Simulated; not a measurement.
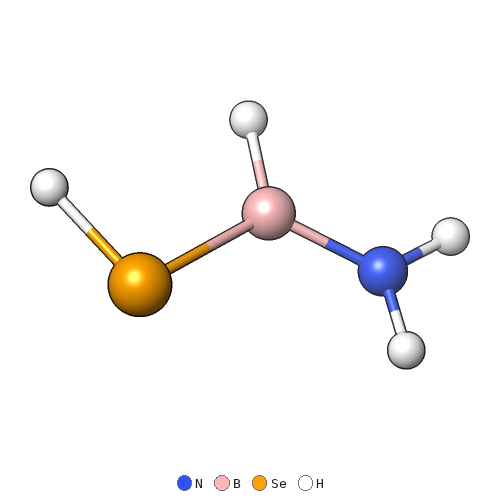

(Drawn from a calculation with the program.)

A ball-and-stick model of a molecule.

**Give the formula.**

BH₄NSe, 7 atoms: 1 boron, 4 hydrogen, 1 nitrogen and 1 selenium.

**What is the point group of this geometry?**

Cs.

Run time: the PBE0-D4/def2-TZVP run behind this (7 atoms in its input) took 17 s of wall time on 2 threads of AMD EPYC 7R32. The host was shared, and the program was a development build.
